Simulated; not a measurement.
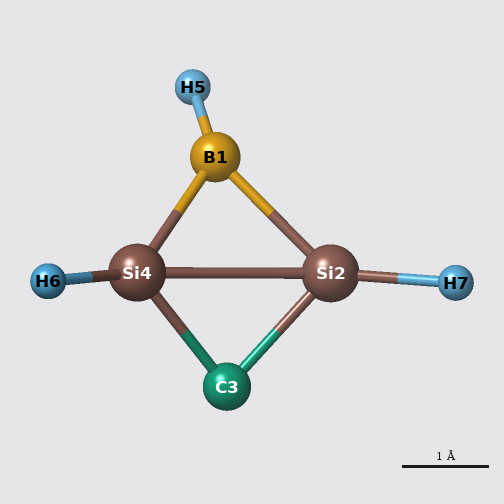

Atoms carry their numbers in the input. Computed geometry: PBE0-D4/def2-TZVP optimisation. No frequency run is at hand to confirm it as a minimum.

List the bonds and their lengths.

| bond | length (Å) |
| --- | --- |
| B1–Si2 | 1.937 |
| B1–Si4 | 1.937 |
| B1–H5 | 1.188 |
| Si2–C3 | 1.796 |
| Si2–Si4 | 2.371 |
| Si2–H7 | 1.486 |
| C3–Si4 | 1.796 |
| Si4–H6 | 1.486 |

The PBE0-D4/def2-TZVP run behind this (7 atoms in its input) took 24 s (wall time) on 2 threads of Arm Neoverse V1. The host was shared with other jobs. The program was a development build.
